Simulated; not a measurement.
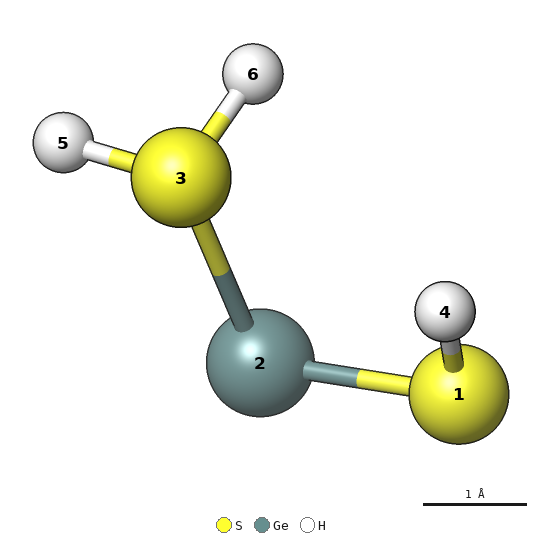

The view is orthographic, and the bar gives the scale. State: charge +1, singlet. Computed geometry: PBE0-D4/def2-TZVP optimisation. No frequency run is at hand to confirm it as a minimum.

Reconstruct the coordinates (Å) as seen: x to the right, y up, z towards the viewer, origin at the mean of the atomic positions.

```xyz
6
GeH3S2
S    1.77  -1.47  -0.15
Ge  -0.16  -1.16  -1.13
S   -0.93   0.65   0.51
H    1.64  -0.66   0.92
H   -2.08   0.99  -0.11
H   -0.23   1.66  -0.05
```

Run time: the PBE0-D4/def2-TZVP run behind this (6 atoms in its input) took 72 s of wall time on 2 threads of Arm Neoverse V1. The host was shared with other jobs. The program was a development build.
